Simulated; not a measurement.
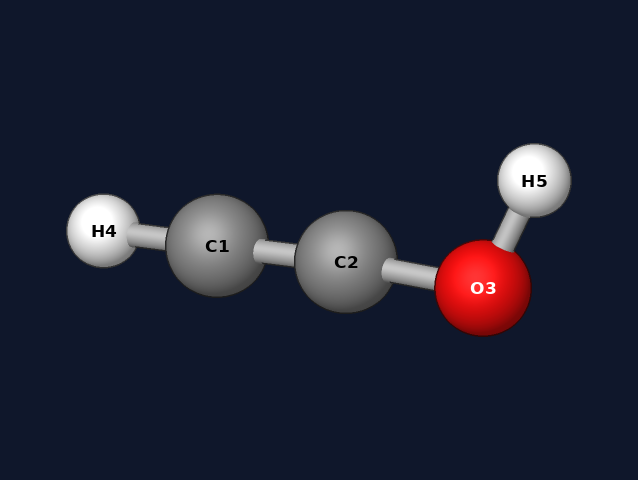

The questions are on Mulliken charges. The computed structure is the end point of a PBE-D4/def2-SVP optimisation. No frequency run is at hand to confirm it as a minimum. Level of theory: RKS PBE-D4/def2-SVP.

Give the Mulliken charges atom by atom.

| atom | value (e) |
| --- | --- |
| C1 | −0.37 |
| C2 | 0.29 |
| O3 | −0.14 |
| H4 | 0.00 |
| H5 | 0.22 |

Mulliken values depend strongly on the basis set and can even reverse the polarity of a bond.

The run behind this (5 atoms in its input) took 1.4 s (wall time) on 4 threads of Arm Neoverse V2. The host was shared, and the program was a development build.
